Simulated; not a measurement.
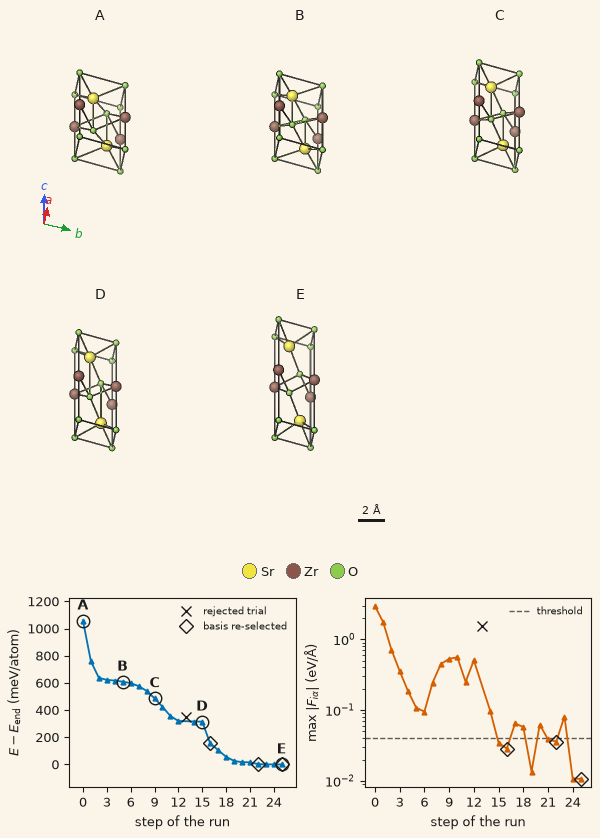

Frames of a relaxation of a crystal of Sr2ZrO3 (a generated structure, set up in P-3m1) (coarse preliminary run), marked on the history of the run. A ball-and-stick model of the cell of the calculation, seen from a free direction.

Level of theory: DFT PBE, scalar-relativistic, plane waves, PAW.

Input file:
```yaml
crystal:
  lattice:
    - [4.41250101, 0.0, 0.0]
    - [-2.2062505, 3.82133797, 0.0]
    - [0.0, 0.0, 5.52556454]
  atoms:
    - { symbol: Sr, position: [0.33333333, 0.66666667, 0.21914101] }
    - { symbol: Sr, position: [0.66666667, 0.33333333, 0.78085899] }
    - { symbol: Zr, position: [0.0, 0.0, 0.5] }
    - { symbol: O, position: [0.33333333, 0.66666667, 0.72377902] }
    - { symbol: O, position: [0.66666667, 0.33333333, 0.27622098] }
    - { symbol: O, position: [0.0, 0.0, 0.0] }
basis:
  ecutwfc: 420
kpoints:
  mp_grid: { grid: [6, 6, 4] }
hamiltonian:
  xc: pbe
scf:
  occupations: { method: gaussian, width: 0.1 }
  lower_state_search: "off"
output:
  forces: true
  stress: true
  eigenvalues: true
relax:
  adjacent_minimum: "off"
  f_tol: 0.04
  max_steps: 70
  cell: { stress_tol: 0.4 }
```

Command:
```bash
dft run input.yaml --threads 1 --pin off --max-ram 2560MiB --backend cpu --events-out ev --progress --plain --runs-dir out
```

> What happens along the run?

The energy falls by 1059 meV per atom in 21 accepted moves (25 points after the start). The largest force component goes from 2.9 to 0.011 eV/Å. Pressure: −5.29 GPa at the start and −0.14 GPa at the end. The line search rejected the trial step at point 13 of the run, counted from 0. At 3 points the geometry stayed and the basis and grid were re-selected for the new cell (energy shift of 160 meV per atom at most each time). The largest moves relative to the cell, 0.75 Å, are those of O4 and O5. O4 goes along −c. Largest moves by element: O 0.75 Å, Sr 0.37 Å. Zr stays in place. The volume changes by −2.6 %, with a = b 4.413 → 3.467 Å (−21.4 %), c 5.526 → 8.716 Å (+57.7 %). Near-neighbour distances that change, for instance: Sr1–O4 2.737 → 4.699 Å, Zr3–O6 2.763 → 4.358 Å, Sr1–O4 (another image) 2.788 → 4.017 Å, Sr1–Sr1 4.413 → 3.467 Å. Near contacts open, among them: Sr1–O4 (2.74 → 4.70 Å), Sr1–O4 (2.79 → 4.02 Å), Sr2–O5 (2.74 → 4.70 Å), Sr2–O5 (2.79 → 4.02 Å). Bond angles that change, for instance: Sr1–O5–Sr1 118.5° → 84.5°, O5–Sr1–O5 118.5° → 84.5°, O5–Sr1–O6 66.7° → 94.3°. The space group stays P-3m1 (No. 164). Cost: 4.2 min on 1 thread of Intel(R) Xeon(R) Processor @ 2.50GHz (Skylake/Cascade Lake) (shared host), peak memory 0.42 GiB. Energy changes below include the shifts from bases selected anew. From step 0 to 5: O atoms move most (0.56 Å), volume −10.1 %, energy −450 meV per atom. From step 5 to 9: Sr and O atoms move most (0.10 Å), volume +4.4 %, energy −122 meV per atom. From step 9 to 15: O atoms move most (0.18 Å), volume −2.6 %, energy −172 meV per atom. From step 15 to 25: O atoms move most (0.06 Å), volume +6.5 %, energy −315 meV per atom.
